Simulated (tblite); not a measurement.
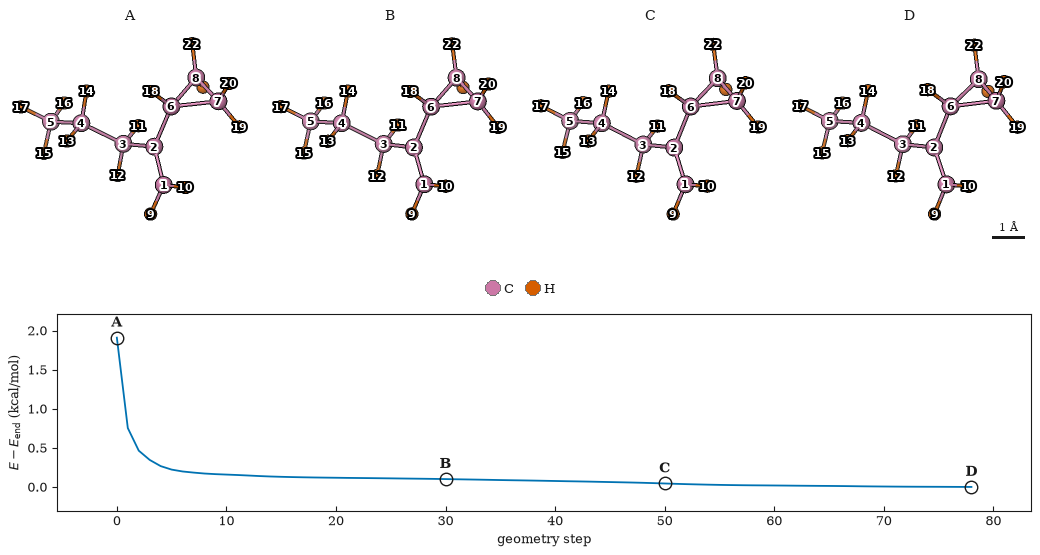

Frames of a relaxation of C₈H₁₄, marked on the history of the run. Style: ball-and-stick. Shown at a tilt.

Computed with GFN2-xTB geometry optimisation, gas phase (tblite 0.8.0). 

> Describe the path.

The atom that moves furthest after the best rigid fit is an H atom (0.25 Å). By element the largest moves are H 0.25 Å, C 0.12 Å. Among the contacts that change: C–C 1.537 → 1.504 Å, C–C 1.343 → 1.324 Å, C–C 1.473 → 1.491 Å, C–H 1.100 → 1.088 Å. Bond angles that change, for instance: C–C–C 118.9° → 122.3°, C–C–H 120.0° → 117.8°, H–C–H 106.1° → 108.1°. Over 78 geometry steps the energy falls by 1.91 kcal/mol. From step 0 to 30: an H atom moves most (0.05 Å), energy −1.81 kcal/mol. From step 30 to 50: an H atom moves most (0.12 Å), energy −0.06 kcal/mol. From step 50 to 78: H atoms move most (0.10 Å), energy −0.04 kcal/mol.

```
step  E − E(0), kcal/mol
   0                0.00
   1               -1.16
   2               -1.45
   3               -1.56
   4               -1.64
   5               -1.69
   6               -1.71
   7               -1.73
   8               -1.74
   9               -1.75
  10               -1.75
  14               -1.78
  17               -1.79
  21               -1.79
  24               -1.80
  28               -1.80
  31               -1.81
  35               -1.82
  39               -1.83
  42               -1.84
  46               -1.85
  49               -1.86
  53               -1.88
  57               -1.89
  60               -1.89
  64               -1.90
  67               -1.90
  71               -1.91
  74               -1.91
  78               -1.91
```

Cost: the GFN2-xTB geometry optimisation behind this (22 atoms in its input) took 0.51 s of wall time on one thread of Arm Neoverse V1, with a peak memory of 0.18 GiB. The host was shared, so the time is rough.
